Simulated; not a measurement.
# Filling a hard-walled sphere of radius 1.71 bohr*, with a point charge of +1 at the centre, 1 to 10 electrons, part 2 of 2

a radial solver, non-relativistic spin-polarised Kohn-Sham, LDA (Slater exchange, Perdew-Wang correlation), spherically averaged shells. Earlier steps stand in the parts before.

## (8) Electron number 7

Trying: add 1p down. The run's settings:

```ini
kind = hard wall
xc = PW
radius = 1.71  # bohr
z = 1  # e
electrons = 7
background = 0  # e
configuration = 1s2 1p(up 3, down 2)
```

Results of the run (chosen fields of its result record, rounded):

```text
{
  "status": "converged",
  "energy_total [hartree]": 30.0608055,
  "energy_kinetic [hartree]": 20.80276,
  "energy_external [hartree]": -8.150099,
  "energy_hartree [hartree]": 22.16785,
  "energy_xc [hartree]": -4.759709,
  "energy_background [hartree]": 0.0,
  "orbitals [level, occupation, hartree, mean radius in bohr]": [
    ["1s up", 1, 5.99456, 0.864007],
    ["1p up", 3, 7.71188, 1.04001],
    ["1s down", 1, 6.05546, 0.862827],
    ["1p down", 2, 7.77704, 1.04024]
  ],
  "r2_mean [bohr^2]": 1.066479,
  "mag [bohr magneton]": 1,
  "err": 1.9e-09
}
```

Trying: add 1d up. Changed: configuration = 1s2 1p(up 3, down 1) 1d(up 1, down 0).

Result:

```text
{
  "status": "converged",
  "energy_total [hartree]": 32.0345326,
  "energy_kinetic [hartree]": 23.01936,
  "energy_external [hartree]": -8.061296,
  "energy_hartree [hartree]": 21.93233,
  "energy_xc [hartree]": -4.855866,
  "energy_background [hartree]": 0.0,
  "orbitals [level, occupation, hartree, mean radius in bohr]": [
    ["1s up", 1, 5.90576, 0.862675],
    ["1p up", 3, 7.62846, 1.039],
    ["1d up", 1, 9.73624, 1.12785],
    ["1s down", 1, 6.08317, 0.856581],
    ["1p down", 1, 7.8289, 1.0384]
  ],
  "r2_mean [bohr^2]": 1.088125,
  "mag [bohr magneton]": 3,
  "err": 2.4e-11
}
```

Trying: add 1d down. Changed: configuration = 1s2 1p(up 3, down 1) 1d(up 0, down 1).

Result:

```text
{
  "status": "converged",
  "energy_total [hartree]": 32.1640819,
  "energy_kinetic [hartree]": 23.01915,
  "energy_external [hartree]": -8.058655,
  "energy_hartree [hartree]": 21.92908,
  "energy_xc [hartree]": -4.725494,
  "energy_background [hartree]": 0.0,
  "orbitals [level, occupation, hartree, mean radius in bohr]": [
    ["1s up", 1, 5.94714, 0.859572],
    ["1p up", 3, 7.68191, 1.038],
    ["1s down", 1, 6.02108, 0.86123],
    ["1p down", 1, 7.74866, 1.03991],
    ["1d down", 1, 9.85262, 1.12893]
  ],
  "r2_mean [bohr^2]": 1.088442,
  "mag [bohr magneton]": 1,
  "err": 2.3e-11
}
```

| candidate | configuration | above the lowest (hartree*) |
| --- | --- | --- |
| add 1p down | 1s2 1p(up 3, down 2) | lowest |
| add 1d up | 1s2 1p(up 3, down 1) 1d(up 1, down 0) | 1.97 |
| add 1d down | 1s2 1p(up 3, down 1) 1d(up 0, down 1) | 2.10 |

Lowest: 1s2 1p(up 3, down 2).

## (9) Electron number 8

Trying: add 1p down. The run's settings:

```ini
kind = hard wall
xc = PW
radius = 1.71  # bohr
z = 1  # e
electrons = 8
background = 0  # e
configuration = 1s2 1p6
```

Results of the run (chosen fields of its result record, rounded):

```text
{
  "status": "converged",
  "energy_total [hartree]": 38.2228846,
  "energy_kinetic [hartree]": 24.35252,
  "energy_external [hartree]": -9.094962,
  "energy_hartree [hartree]": 28.57379,
  "energy_xc [hartree]": -5.608464,
  "energy_background [hartree]": 0.0,
  "orbitals [level, occupation, hartree, mean radius in bohr]": [
    ["1s up", 1, 6.87581, 0.875494],
    ["1p up", 3, 8.54834, 1.04693],
    ["1s down", 1, 6.87581, 0.875494],
    ["1p down", 3, 8.54834, 1.04693]
  ],
  "r2_mean [bohr^2]": 1.092915,
  "mag [bohr magneton]": 0,
  "err": 2.3e-11,
  "alpha [bohr^3]": 1.043374
}
```

Trying: add 1d up. Changed: configuration = 1s2 1p(up 3, down 2) 1d(up 1, down 0).

Result:

```text
{
  "status": "converged",
  "energy_total [hartree]": 40.2402285,
  "energy_kinetic [hartree]": 26.56095,
  "energy_external [hartree]": -9.008936,
  "energy_hartree [hartree]": 28.32246,
  "energy_xc [hartree]": -5.63425,
  "energy_background [hartree]": 0.0,
  "orbitals [level, occupation, hartree, mean radius in bohr]": [
    ["1s up", 1, 6.7892, 0.874285],
    ["1p up", 3, 8.46643, 1.04599],
    ["1d up", 1, 10.5449, 1.13259],
    ["1s down", 1, 6.89231, 0.870063],
    ["1p down", 2, 8.5852, 1.04525]
  ],
  "r2_mean [bohr^2]": 1.111326,
  "mag [bohr magneton]": 2,
  "err": 1.2e-09
}
```

Trying: add 1d down. Changed: configuration = 1s2 1p(up 3, down 2) 1d(up 0, down 1).

Result:

```text
{
  "status": "converged",
  "energy_total [hartree]": 40.2985618,
  "energy_kinetic [hartree]": 26.5611,
  "energy_external [hartree]": -9.008003,
  "energy_hartree [hartree]": 28.32106,
  "energy_xc [hartree]": -5.575594,
  "energy_background [hartree]": 0.0,
  "orbitals [level, occupation, hartree, mean radius in bohr]": [
    ["1s up", 1, 6.83137, 0.871238],
    ["1p up", 3, 8.5201, 1.04502],
    ["1s down", 1, 6.84224, 0.873678],
    ["1p down", 2, 8.52148, 1.04639],
    ["1d down", 1, 10.5983, 1.13306]
  ],
  "r2_mean [bohr^2]": 1.111436,
  "mag [bohr magneton]": 0,
  "err": 3.2e-11
}
```

| candidate | configuration | above the lowest (hartree*) |
| --- | --- | --- |
| add 1p down | 1s2 1p6 | lowest |
| add 1d up | 1s2 1p(up 3, down 2) 1d(up 1, down 0) | 2.02 |
| add 1d down | 1s2 1p(up 3, down 2) 1d(up 0, down 1) | 2.08 |

Kept: 1s2 1p6.

From the same record, its empty bound levels (hartree) and its density (bohr, e/bohr³):

```text
empty: [["1d up", 10.623], ["2s up", 11.44], ["1f up", 13.166], ["1d down", 10.623], ["2s down", 11.44], ["1f down", 13.166]]
r: [0.04182, 0.1273, 0.2127, 0.2982, 0.3837, 0.4691, 0.5546, 0.64, 0.7255, 0.811, 0.8964, 0.9819, 1.067, 1.153, 1.238, 1.324, 1.409, 1.495, 1.58, 1.666]
n: [0.9708, 0.8636, 0.813, 0.8037, 0.8219, 0.8554, 0.893, 0.9243, 0.9402, 0.9331, 0.8974, 0.8304, 0.734, 0.6118, 0.4761, 0.3366, 0.2104, 0.1072, 0.03793, 0.004115]
```

## (10) N = 9

Trying: add 1d up. The run's settings:

```ini
kind = hard wall
xc = PW
radius = 1.71  # bohr
z = 1  # e
electrons = 9
background = 0  # e
configuration = 1s2 1p6 1d(up 1, down 0)
```

Results of the run (chosen fields of its result record, rounded):

```text
{
  "status": "converged",
  "energy_total [hartree]": 49.2086068,
  "energy_kinetic [hartree]": 30.14275,
  "energy_external [hartree]": -9.947197,
  "energy_hartree [hartree]": 35.50115,
  "energy_xc [hartree]": -6.488096,
  "energy_background [hartree]": 0.0,
  "orbitals [level, occupation, hartree, mean radius in bohr]": [
    ["1s up", 1, 7.66437, 0.885503],
    ["1p up", 3, 9.29909, 1.05268],
    ["1d up", 1, 11.3499, 1.13712],
    ["1s down", 1, 7.70706, 0.882506],
    ["1p down", 3, 9.35277, 1.05174]
  ],
  "r2_mean [bohr^2]": 1.131747,
  "mag [bohr magneton]": 1,
  "err": 4.2e-11
}
```

Trying: add 2s up. Changed: configuration = 1s2 1p6 2s(up 1, down 0).

Result:

```text
{
  "status": "converged",
  "energy_total [hartree]": 50.1078702,
  "energy_kinetic [hartree]": 31.30563,
  "energy_external [hartree]": -10.89895,
  "energy_hartree [hartree]": 36.26214,
  "energy_xc [hartree]": -6.560959,
  "energy_background [hartree]": 0.0,
  "orbitals [level, occupation, hartree, mean radius in bohr]": [
    ["1s up", 1, 7.77579, 0.896299],
    ["1p up", 3, 9.37123, 1.05744],
    ["2s up", 1, 12.3506, 0.809029],
    ["1s down", 1, 7.85035, 0.907517],
    ["1p down", 3, 9.40726, 1.05872]
  ],
  "r2_mean [bohr^2]": 1.093008,
  "mag [bohr magneton]": 1,
  "err": 6.2e-11
}
```

| candidate | configuration | above the lowest (hartree*) |
| --- | --- | --- |
| add 1d up | 1s2 1p6 1d(up 1, down 0) | lowest |
| add 2s up | 1s2 1p6 2s(up 1, down 0) | 0.899 |

Lowest: 1s2 1p6 1d(up 1, down 0).

## (11) 10 electrons

Trying: add 1d up. The run's settings:

```ini
kind = hard wall
xc = PW
radius = 1.71  # bohr
z = 1  # e
electrons = 10
background = 0  # e
configuration = 1s2 1p6 1d(up 2, down 0)
```

Results of the run (chosen fields of its result record, rounded):

```text
{
  "status": "converged",
  "energy_total [hartree]": 60.9248625,
  "energy_kinetic [hartree]": 35.95988,
  "energy_external [hartree]": -10.79675,
  "energy_hartree [hartree]": 43.18938,
  "energy_xc [hartree]": -7.427645,
  "energy_background [hartree]": 0.0,
  "orbitals [level, occupation, hartree, mean radius in bohr]": [
    ["1s up", 1, 8.45409, 0.894855],
    ["1p up", 3, 10.0544, 1.05805],
    ["1d up", 2, 12.0834, 1.14072],
    ["1s down", 1, 8.53486, 0.88942],
    ["1p down", 3, 10.1547, 1.05642]
  ],
  "r2_mean [bohr^2]": 1.163989,
  "mag [bohr magneton]": 2,
  "err": 1.9e-09
}
```

Trying: add 1d down. Changed: configuration = 1s2 1p6 1d(up 1, down 1).

Result:

```text
{
  "status": "converged",
  "energy_total [hartree]": 60.9780904,
  "energy_kinetic [hartree]": 35.96029,
  "energy_external [hartree]": -10.79545,
  "energy_hartree [hartree]": 43.18716,
  "energy_xc [hartree]": -7.373904,
  "energy_background [hartree]": 0.0,
  "orbitals [level, occupation, hartree, mean radius in bohr]": [
    ["1s up", 1, 8.49167, 0.892369],
    ["1p up", 3, 10.1009, 1.05733],
    ["1d up", 1, 12.1328, 1.14051],
    ["1s down", 1, 8.49167, 0.892369],
    ["1p down", 3, 10.1009, 1.05733],
    ["1d down", 1, 12.1328, 1.14051]
  ],
  "r2_mean [bohr^2]": 1.164107,
  "mag [bohr magneton]": 0,
  "err": 2.7e-11
}
```

Trying: add 2s up. Changed: configuration = 1s2 1p6 1d(up 1, down 0) 2s(up 1, down 0).

Result:

```text
{
  "status": "converged",
  "energy_total [hartree]": 61.8752258,
  "energy_kinetic [hartree]": 37.12718,
  "energy_external [hartree]": -11.75533,
  "energy_hartree [hartree]": 43.97736,
  "energy_xc [hartree]": -7.473982,
  "energy_background [hartree]": 0.0,
  "orbitals [level, occupation, hartree, mean radius in bohr]": [
    ["1s up", 1, 8.56243, 0.905902],
    ["1p up", 3, 10.1235, 1.06282],
    ["1d up", 1, 12.1331, 1.14333],
    ["2s up", 1, 13.135, 0.804737],
    ["1s down", 1, 8.67719, 0.914638],
    ["1p down", 3, 10.2091, 1.06343]
  ],
  "r2_mean [bohr^2]": 1.128293,
  "mag [bohr magneton]": 2,
  "err": 7.2e-11
}
```

Trying: move 1d up to 1d down: the same state as a run above.

| candidate | configuration | above the lowest (hartree*) |
| --- | --- | --- |
| add 1d up | 1s2 1p6 1d(up 2, down 0) | lowest |
| add 1d down | 1s2 1p6 1d(up 1, down 1) | 0.0532 |
| add 2s up | 1s2 1p6 1d(up 1, down 0) 2s(up 1, down 0) | 0.950 |
| move 1d up to 1d down | 1s2 1p6 1d(up 1, down 1) | 0.0532 |

The series goes on from 1s2 1p6 1d(up 2, down 0).

From the same record, its empty bound levels (hartree) and its density (bohr, e/bohr³):

```text
empty: [["2s up", 13.002], ["1f up", 14.592], ["2p up", 16.834], ["1d down", 12.19], ["2s down", 13.059], ["1f down", 14.702], ["2p down", 16.899]]
r: [0.04316, 0.1285, 0.2139, 0.2993, 0.3847, 0.4701, 0.5555, 0.6409, 0.7263, 0.8117, 0.8971, 0.9825, 1.068, 1.153, 1.239, 1.324, 1.409, 1.495, 1.58, 1.666]
n: [0.8908, 0.7941, 0.7509, 0.7494, 0.779, 0.8304, 0.8939, 0.9596, 1.016, 1.053, 1.058, 1.023, 0.9427, 0.8194, 0.6597, 0.4835, 0.3107, 0.1618, 0.05813, 0.006358]
```

## (12) Trends over these counts

| N | configuration | unpaired | chemical potential (hartree*) | addition energy (hartree*) | rms radius (bohr*) |
| --- | --- | --- | --- | --- | --- |
| 1 | 1s(up 1, down 0) | 1 | 0.1832 | 1.09 | 0.824 |
| 2 | 1s2 | 0 | 1.274 | 2.81 | 0.854 |
| 3 | 1s2 1p(up 1, down 0) | 1 | 4.085 | 0.760 | 0.932 |
| 4 | 1s2 1p(up 2, down 0) | 2 | 4.845 | 0.783 | 0.972 |
| 5 | 1s2 1p(up 3, down 0) | 3 | 5.628 | 1.02 | 0.998 |
| 6 | 1s2 1p(up 3, down 1) | 2 | 6.648 | 0.747 | 1.02 |
| 7 | 1s2 1p(up 3, down 2) | 1 | 7.396 | 0.766 | 1.03 |
| 8 | 1s2 1p6 | 0 | 8.162 | 2.82 | 1.05 |
| 9 | 1s2 1p6 1d(up 1, down 0) | 1 | 10.99 | 0.731 | 1.06 |
| 10 | 1s2 1p6 1d(up 2, down 0) | 2 | 11.72 | - | 1.08 |

Chemical potential E(N) - E(N-1); addition energy E(N+1) + E(N-1) - 2E(N).

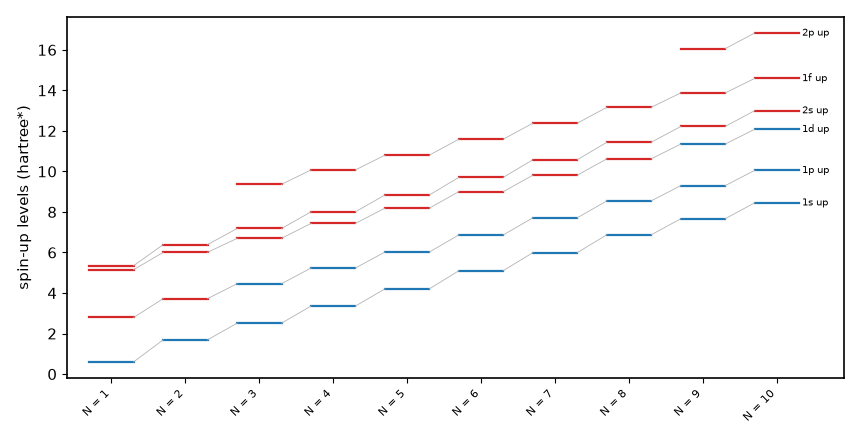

Spin-up levels of the kept configurations; wholly or partly filled blue, empty red.

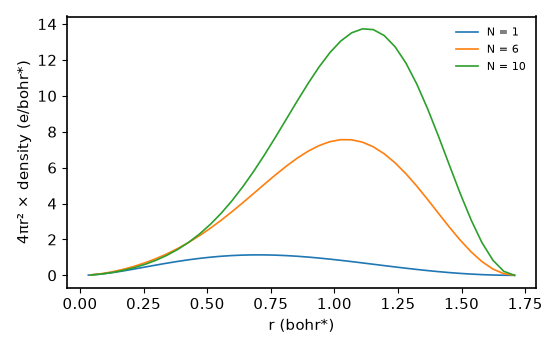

Radial distributions of the electrons.

## (13) Summary of results

The summary covers parts 1 to 2.

| quantity | value |
| --- | --- |
| closed shells at N | 2 and 8 |
| largest addition energy | 2.82 hartree* at N = 8 (of N = 1 to 9) |
| most unpaired electrons | 3 at N = 5 |
| polarisability at N = 2 | 0.4063 bohr*³ |
| configuration at N = 10 | 1s2 1p6 1d(up 2, down 0) |

In words: Shells close at N = 2 and 8; the largest second difference falls on N = 8. Among the lowest states kept at each count, up to 3 electrons are unpaired (N = 5), since exchange favours parallel spins. The model keeps every shell spherical, so real clusters and dots, which can deform, may order levels otherwise.
